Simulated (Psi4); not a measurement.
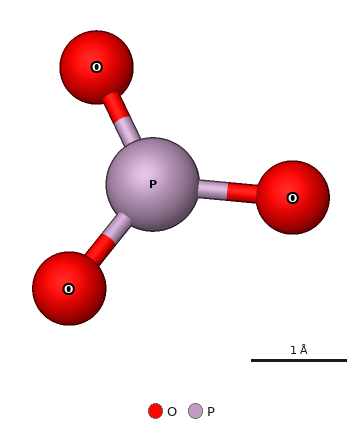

*The input geometry (ball-and-stick view, seen at a tilt).*

Bond lengths as drawn: O–P 1.48 Å.

# PO₃ (charge −1): field calculation

- system: PO₃ (metaphosphate (po31-) (8ci,9ci)), charge −1, SMILES O=P(=O)[O-]
- method: CISD/pcseg-1, RHF, in an applied electric field (Psi4 1.11)

The geometry comes from this level: GFN2-xTB.

### Input (job.in)
```
memory 1600 mb

molecule system {
  -1 1
  O      0.579960    -0.419440    -1.297400
  P      0.000330     0.000460    -0.000130
  O     -1.057020     1.037780     0.038020
  O      0.476740    -0.618790     1.259510
  symmetry c1
  no_reorient
  no_com
}

set {
  reference rhf
  freeze_core true
  scf_type pk
  perturb_h true
  perturb_with dipole
  perturb_dipole [0.0, 0.0, 0.001]
}

result = energy("cisd/pcseg-1")
```

Command:
```bash
psi4 -i job.in -o job.out -n 1
```

### Output
```
Psi4 1.11 release

   => Loading Basis Set <=

    Name: PCSEG-1
    Role: ORBITAL
    Keyword: BASIS

         ---------------------------------------------------------
                                   SCF
                              RHF Reference
                        1 Threads,   1525 MiB Core
         ---------------------------------------------------------

  ==> Geometry <==

    Molecular point group: c1
    Full point group: C1

    Geometry (in Angstrom), charge = -1, multiplicity = 1:

       Center              X                  Y                   Z               Mass
    ------------   -----------------  -----------------  -----------------  -----------------
         O            0.579960000000    -0.419440000000    -1.297400000000    15.994914619570
         P            0.000330000000     0.000460000000    -0.000130000000    30.973761998420
         O           -1.057020000000     1.037780000000     0.038020000000    15.994914619570
         O            0.476740000000    -0.618790000000     1.259510000000    15.994914619570

  Running in c1 symmetry.

  Rotational constants: A =      0.32003  B =      0.31990  C =      0.15998 [cm^-1]
  Rotational constants: A =   9594.22647  B =   9590.45798  C =   4796.17191 [MHz]
  Nuclear repulsion =  168.141608002497549

  Charge       = -1
  Multiplicity = 1
  Electrons    = 40
  Nalpha       = 20
  Nbeta        = 20

  ==> Algorithm <==

  SCF Algorithm Type is PK.
  DIIS enabled.
  MOM disabled.
  Fractional occupation disabled.
  Guess Type is SAD.
  Energy threshold   = 1.00e-08
  Density threshold  = 1.00e-08
  Integral threshold = 1.00e-12

  ==> Primary Basis <==

  Basis Set: PCSEG-1
    Blend: PCSEG-1
    Number of shells: 26
    Number of basis functions: 60
    Number of Cartesian functions: 64
    Spherical Harmonics?: true
    Max angular momentum: 2

  ==> Integral Setup <==

  Using in-core PK algorithm.
   Calculation information:
      Number of atoms:                   4
      Number of AO shells:              26
      Number of primitives:             61
      Number of atomic orbitals:        64
      Number of basis functions:        60

      Integral cutoff                 1.00e-12
      Number of threads:                 1

  Performing in-core PK
  Using 3350730 doubles for integral storage.
  We computed 58759 shell quartets total.
  Whereas there are 61776 unique shell quartets.

  ==> DiskJK: Disk-Based J/K Matrices <==

    J tasked:                  Yes
    K tasked:                  Yes
    wK tasked:                  No
    Memory [MiB]:             1144
    Schwarz Cutoff:          1E-12

  Perturbing V by 0.001000 mu(z).
  Minimum eigenvalue in the overlap matrix is 3.2544850034E-02.
  Reciprocal condition number of the overlap matrix is 8.9515263958E-03.
    Using symmetric orthogonalization.

  ==> Pre-Iterations <==

  SCF Guess: Superposition of Atomic Densities via on-the-fly atomic UHF (no occupation information).

   -------------------------
    Irrep   Nso     Nmo
   -------------------------
     A         60      60
   -------------------------
    Total      60      60
   -------------------------

  ==> Iterations <==

                        Total Energy        Delta E     RMS |[F,P]|

   @RHF iter SAD:  -564.39738069831549   -5.64397e+02   0.00000e+00
   @RHF iter   1:  -565.12121483756732   -7.23834e-01   1.27416e-02 ADIIS/DIIS
   @RHF iter   2:  -565.23647399811296   -1.15259e-01   8.98040e-03 ADIIS/DIIS
   @RHF iter   3:  -565.34058862869608   -1.04115e-01   4.47138e-04 ADIIS/DIIS
   @RHF iter   4:  -565.34102395676064   -4.35328e-04   7.54316e-05 DIIS
   @RHF iter   5:  -565.34103971777199   -1.57610e-05   2.23147e-05 DIIS
   @RHF iter   6:  -565.34104173949538   -2.02172e-06   6.16616e-06 DIIS
   @RHF iter   7:  -565.34104188299705   -1.43502e-07   3.10049e-06 DIIS
   @RHF iter   8:  -565.34104189934465   -1.63476e-08   4.74248e-07 DIIS
   @RHF iter   9:  -565.34104190020150   -8.56858e-10   6.83136e-08 DIIS
   @RHF iter  10:  -565.34104190022185   -2.03499e-11   1.56824e-08 DIIS
   @RHF iter  11:  -565.34104190022276   -9.09495e-13   3.95687e-09 DIIS
  Energy and wave function converged.

  ==> Post-Iterations <==

    Orbital Energies [Eh]
    ---------------------

    Doubly Occupied:

       1A    -79.846020     2A    -20.313451     3A    -20.312676
       4A    -20.311763     5A     -7.390726     6A     -5.298928
       7A     -5.296770     8A     -5.296763     9A     -1.178888
      10A     -1.092362    11A     -1.091362    12A     -0.508783
      13A     -0.408285    14A     -0.407580    15A     -0.389704
      16A     -0.307485    17A     -0.306912    18A     -0.271906
      19A     -0.270433    20A     -0.233777

    Virtual:

      21A      0.341163    22A      0.352319    23A      0.481807
      24A      0.482301    25A      0.540874    26A      0.699822
      27A      0.818543    28A      0.819203    29A      1.090390
      30A      1.090695    31A      1.112861    32A      1.168012
      33A      1.169954    34A      1.337454    35A      1.339135
      36A      1.397629    37A      1.398337    38A      1.453282
      39A      1.460341    40A      1.484068    41A      1.746266
      42A      1.747540    43A      2.061963    44A      2.062813
      45A      2.088929    46A      2.691517    47A      2.736587
      48A      2.737546    49A      2.745858    50A      2.751737
      51A      2.753045    52A      2.789980    53A      2.887501
      54A      3.029426    55A      3.030607    56A      3.191424
      57A      3.192891    58A      3.439796    59A      3.639870
      60A      3.641509

    Final Occupation by Irrep:
              A
    DOCC [    20 ]
    NA   [    20 ]
    NB   [    20 ]

  @RHF Final Energy:  -565.34104190022276

   => Energetics <=

    Nuclear Repulsion Energy =            168.1416080024975486
    One-Electron Energy =               -1125.8961435729513596
    Two-Electron Energy =                 392.4134936702309915
    Total Energy =                       -565.3410419002227627

Computation Completed

Properties will be evaluated at   0.000000,   0.000000,   0.000000 [a0]

Properties computed using the SCF density matrix

 Multipole Moments:

 ------------------------------------------------------------------------------------
     Multipole            Electronic (a.u.)      Nuclear  (a.u.)        Total (a.u.)
 ------------------------------------------------------------------------------------

 L = 1.  Multiply by 2.5417464519 to convert [e a0] to [Debye]
 Dipole X            :         -0.0030648            0.0045164            0.0014517
 Dipole Y            :         -0.0037631            0.0062361            0.0024730
 Dipole Z            :         -0.0241396           -0.0017197           -0.0258592
 Magnitude           :                                                    0.0260177

 ------------------------------------------------------------------------------------

	total time  =          1 seconds =       0.02 minutes
 MINTS: Wrapper to libmints.

   Calculation information:
      Number of threads:                 1
      Number of atoms:                   4
      Number of AO shells:              26
      Number of SO shells:              26
      Number of primitives:             61
      Number of atomic orbitals:        64
      Number of basis functions:        60

      Number of irreps:                  1
      Integral cutoff                 1.00e-12
      Number of functions per irrep: [  60 ]

 OEINTS: Overlap, kinetic, potential, dipole, and quadrupole integrals
         stored in file 35.

      Computing two-electron integrals...done
      Computed 1607104 non-zero two-electron integrals.
        Stored in file 33.

        ==> Transform all two-electron integrals <==

	Presorting SO-basis two-electron integrals.
	Sorting File: SO Ints (nn|nn) nbuckets = 1
	Constructing frozen core operators
	Starting first half-transformation.
	Sorting half-transformed integrals.
	First half integral transformation complete.
	Starting second half-transformation.
	Two-electron integral transformation complete.

	total time  =          0 seconds =       0.00 minutes

        **********************************************************
        *                                                        *
        *                   CCSD Integral Sort                   *
        *                                                        *
        **********************************************************

        CC integral sort will use                     30.78 mb

        Number of (ab|cd) temporary files:                2
        Number of (ab|ci) temporary files:                3
        Starting temporary file number:                 270

        Initial sort........done.

        Sort (IJ|KL)........done.
        Sort (IJ|KA) 1/2....done.
        Sort (IJ|KA) 2/2....done.
        Sort (IA|JB)........done.
        Sort (IJ|AB)........done.
        Sort (IA|BC) 1/3....done.
        Sort (IA|BC) 2/3....done.
        Sort (IA|BC) 3/3....done.
        Sort (AB|CD) 1/2....done.
        Sort (AB|CD) 2/2....done.

	total time  =          1 seconds =       0.02 minutes

        *******************************************************
        *                                                     *
        *                        CISD                         *
        *      Singles Doubles Configuration Interaction      *
        *                                                     *
        *                                                     *
        *******************************************************

  ==> Input parameters <==

        Freeze core orbitals?                 yes
        Use frozen natural orbitals?           no
        r_convergence:                  1.000e-07
        e_convergence:                  1.000e-06
        Number of DIIS vectors:                 8
        Number of frozen core orbitals:         8
        Number of active occupied orbitals:    12
        Number of active virtual orbitals:     40
        Number of frozen virtual orbitals:      0

  ==> Memory <==

        available memory =                           1525.88 mb
        minimum memory requirements for QCISD =         5.31 mb
        (T) algorithm:                                  4.11 mb (low-memory)
        memory requirements for QCISD(T) =              4.11 mb

  ==> Define tiling <==

        v(ab,cd) diagrams will be evaluated in   1 blocks.
        v(ab,ci) diagrams will be evaluated in   1 blocks over ov2.
        v(ab,ci) diagrams will be evaluated in   1 blocks over ov.

  Allocate cpu memory (    11.17 mb).....done.
  Initialize cpu memory..................done.

  Begin CISD iterations

   Iter  DIIS          Energy       d(Energy)          |d(T)|     time
      0   0 1   -0.6703348637   -0.6703348637    0.3795919686        0
      1   1 1   -0.5419011734    0.1284336903    0.0945203042        0
      2   2 1   -0.5755941348   -0.0336929613    0.0235431367        0
      3   3 1   -0.5770343125   -0.0014401778    0.0032516765        0
      4   4 1   -0.5770868495   -0.0000525370    0.0012009058        0
      5   5 1   -0.5770951104   -0.0000082609    0.0001982039        0
      6   6 1   -0.5770952680   -0.0000001576    0.0000413355        0
      7   7 1   -0.5770952751   -0.0000000071    0.0000099580        1
      8   8 1   -0.5770952755   -0.0000000004    0.0000022356        0
      9   8 2   -0.5770952756   -0.0000000000    0.0000005135        0
     10   8 3   -0.5770952756   -0.0000000000    0.0000001082        0
     11   8 4   -0.5770952756   -0.0000000000    0.0000000247        0

  CISD iterations converged!

  CISD variational energy:      -0.577095275555
  CISD transition energy:       -0.577095276798

        OS SCS-MP2 correlation energy:          -0.576678832182
        SS SCS-MP2 correlation energy:          -0.063256390086
        SCS-MP2 correlation energy:             -0.639935222268
      * SCS-MP2 total energy:                 -565.980977122491

        OS MP2 correlation energy:              -0.480565693485
        SS MP2 correlation energy:              -0.189769170257
        MP2 correlation energy:                 -0.670334863742
      * MP2 total energy:                     -566.011376763965

        OS CISD correlation energy:             -0.434493409929
        SS CISD correlation energy:             -0.142601866868
        CISD correlation energy:                -0.577095275555
      * CISD total energy:                    -565.918137175777

  Total time for CISD iterations:       0.47 s (user)
                                        0.30 s (system)
                                           1 s (total)

  Time per iteration:                   0.04 s (user)
                                        0.03 s (system)
                                        0.09 s (total)

	total time  =          1 seconds =       0.02 minutes

    Psi4 run time: 0:00:03.17
```

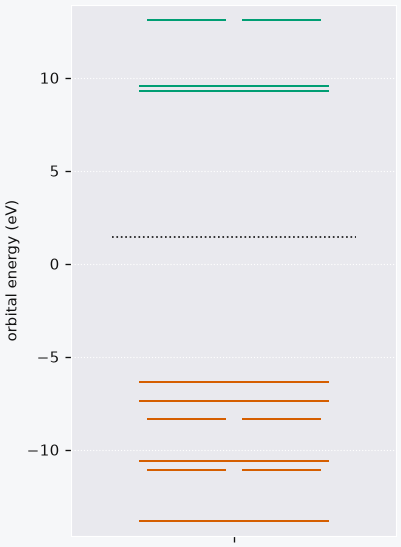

*Orbital energies near the frontier (SCF reference); the dotted line parts filled from empty levels, and levels within 0.02 eV of each other stand side by side.*

Highest filled −6.36 eV, lowest empty 9.28 eV, 15.64 eV apart.

### Key numbers

| quantity | value |
| --- | --- |
| outcome | converged |
| total energy | −565.918137 hartree |
| SCF energy | −565.341042 hartree |
| MP2 energy | −566.011377 hartree |
| correlation energy | −0.577095 hartree |
| basis functions | 60 |
| HOMO of the SCF reference | −6.36 eV |
| LUMO of the SCF reference | 9.28 eV |
| hardware | 1 thread of Intel Xeon (Sapphire Rapids), 16 GiB of memory available, shared host |
| wall time | 4.5 s |
| peak memory | 0.28 GiB |
